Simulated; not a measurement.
C3H9ClSi···Cl3FSn

The calculation's input:

```
crystal:
  periodic: [false, false, false]
  atoms:
    - {symbol: Si, position_ang: [-0.727264, -0.457492, -0.584094]}
    - {symbol: F, position_ang: [1.973667, 1.468373, 0.591692]}
    - {symbol: C, position_ang: [0.622895, -1.618920, -0.049738]}
    - {symbol: C, position_ang: [-0.177600, 0.694171, -1.934351]}
    - {symbol: C, position_ang: [-2.285040, -1.372666, -1.034154]}
    - {symbol: Sn, position_ang: [1.749381, 1.876716, 2.432040]}
    - {symbol: Cl, position_ang: [-1.227893, 0.731550, 1.071228]}
    - {symbol: Cl, position_ang: [0.247870, 3.563070, 2.728731]}
    - {symbol: Cl, position_ang: [3.814239, 2.642390, 3.058828]}
    - {symbol: Cl, position_ang: [1.308825, -0.031634, 3.598733]}
    - {symbol: H, position_ang: [0.324612, -2.192606, 0.830313]}
    - {symbol: H, position_ang: [0.847294, -2.323842, -0.855965]}
    - {symbol: H, position_ang: [1.535705, -1.069076, 0.185479]}
    - {symbol: H, position_ang: [0.087810, 0.126106, -2.830925]}
    - {symbol: H, position_ang: [0.697401, 1.262894, -1.614463]}
    - {symbol: H, position_ang: [-0.971642, 1.396011, -2.198516]}
    - {symbol: H, position_ang: [-2.620270, -2.006032, -0.209992]}
    - {symbol: H, position_ang: [-3.090893, -0.677672, -1.280026]}
    - {symbol: H, position_ang: [-2.109095, -2.011443, -1.904819]}
basis:
  gaussian: {orbitals: def2-TZVPP}
hamiltonian: {xc: pbe0, dispersion: d4}
output: {orbitals: {seedname: orbitals}}
```

Launched as:

```sh
dft run in.yaml --threads 11 --pin off --events-out ev --progress --plain --max-ram 120832MiB --backend cuda --devices 0, --max-vram 75GiB
```

The product side of a reaction path; geometry: PBE0-D4/def2-TZVP; core potentials replace the inner electrons of Sn.

These are results of RKS PBE0-D4/def2-TZVPP, not measurements.

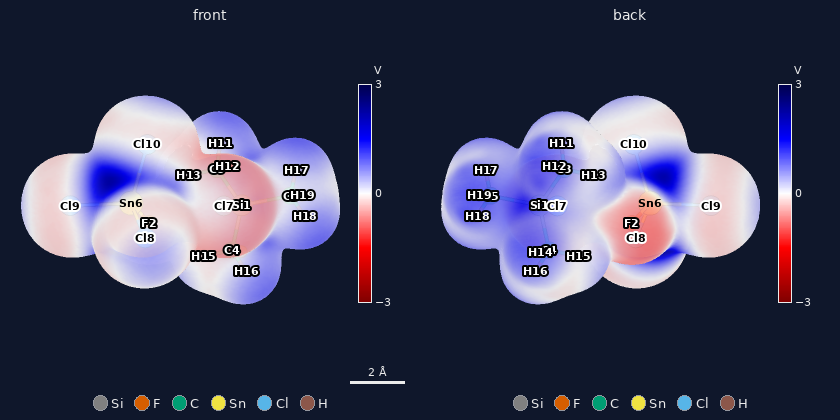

Figure 1. The molecular electrostatic potential painted on the density surface at 0.002 e/bohr³, seen from the front and from behind; the colour scale runs from red (negative) to blue (positive).

> Where is the surface potential most negative and most positive?

The most negative region (about −0.8 V, or −18 kcal/mol for a unit charge) lies over F2, the most positive (about +2.0 V, or +46 kcal/mol for a unit charge) over Sn6. Cl8 shows a σ-hole: about +0.5 V, or +12 kcal/mol for a unit charge at the tip opposite its bond, against about −0.2 V on its flanks. Cl9 shows a σ-hole: about +0.4 V, or +9 kcal/mol for a unit charge at the tip opposite its bond, against about −0.2 V on its flanks. Cl10 shows a σ-hole: about +0.5 V, or +12 kcal/mol for a unit charge at the tip opposite its bond, against about −0.1 V on its flanks.

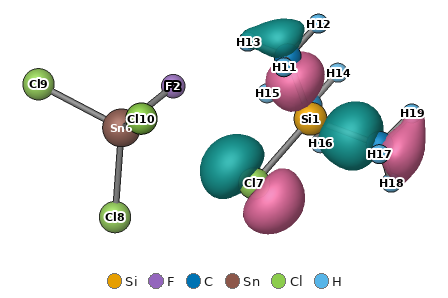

Figure 2. The HOMO−1 at ±0.15 Å⁻³ᐟ² (teal and pink are the two phases), seen from one side.

> What is the character of this orbital?

It lies mainly on Cl7 (about 35 %), C5 (about 20 %), Si1 (about 15 %) and C3 (about 15 %). Its energy is −8.52 eV.

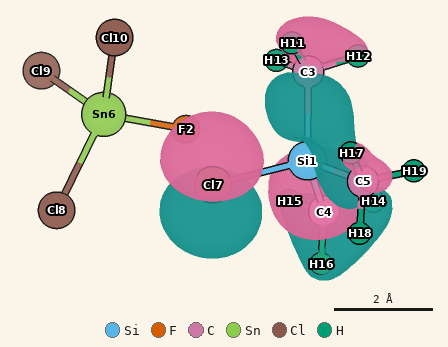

Figure 3. The HOMO at ±0.1 Å⁻³ᐟ² (teal and pink are the two phases), seen at a tilt.

> What is the character of this orbital?

Its weight (Hirshfeld) is mainly on Cl7 (about 40 %), C4 (about 20 %), Si1 (about 15 %) and C3 (about 10 %). Its energy is −8.48 eV.

The PBE0-D4/def2-TZVPP run behind this (19 atoms in its input) took 2 s of wall time on one NVIDIA H100 GPU, with 11 threads of AMD EPYC 7R13. The host was shared with other jobs. The program was a development build.
